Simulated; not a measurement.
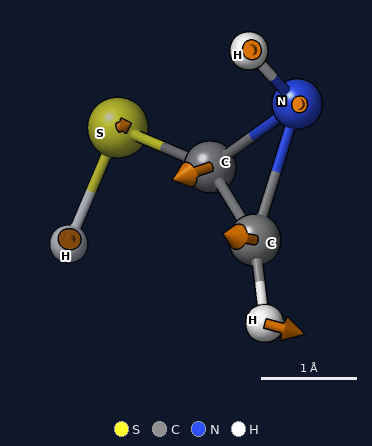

A relaxation of C₂H₃NS. The starting structure is drawn; orange arrows show the displacements, magnified 5 times. The two geometries are superimposed by the best rigid fit.

The picture is a ball-and-stick view, seen from a free direction.

Theory: RKS PBE0-D4/def2-TZVP.

Input file:
```yaml
crystal:
  periodic: [false, false, false]
  atoms:
    - {symbol: S, position_ang: [-0.817420, 1.800360, -0.181350]}
    - {symbol: C, position_ang: [0.023790, 0.317420, -0.112440]}
    - {symbol: C, position_ang: [0.189090, -0.954110, -0.264970]}
    - {symbol: N, position_ang: [1.299350, -0.199000, 0.405510]}
    - {symbol: H, position_ang: [-1.905380, 1.292530, -0.771120]}
    - {symbol: H, position_ang: [-0.069760, -1.949460, -0.506590]}
    - {symbol: H, position_ang: [1.280340, -0.307740, 1.430960]}
basis:
  gaussian: {orbitals: def2-TZVP}
hamiltonian: {xc: pbe0, dispersion: d4}
relax: {f_tol: 0.005, max_steps: 200}
```

Describe the change and its energy.

Answer. The energy falls by 1.61 kcal/mol in 8 accepted moves (9 points after the start). The largest force component goes from 1.4 to 0.0023 eV/Å. The line search rejected the trial step at point 8 of the run, counted from 0. The atom that moves furthest after the best rigid fit is C2 (0.11 Å). By element the largest moves are C 0.11 Å, H 0.09 Å, N 0.04 Å, S 0.03 Å. Among the contacts that change: C3–H6 1.056 → 1.072 Å, C3–N4 1.501 → 1.515 Å, C2–C3 1.291 → 1.277 Å, C2–N4 1.470 → 1.483 Å. Bond angles that change, for instance: S1–C2–N4 138.3° → 133.2°, C3–N4–H7 112.2° → 107.7°, C2–N4–H7 111.8° → 107.4°.

Timing: the run behind this (7 atoms in its input) took 21 s on 2 threads (processor not recorded). The program was a development build.
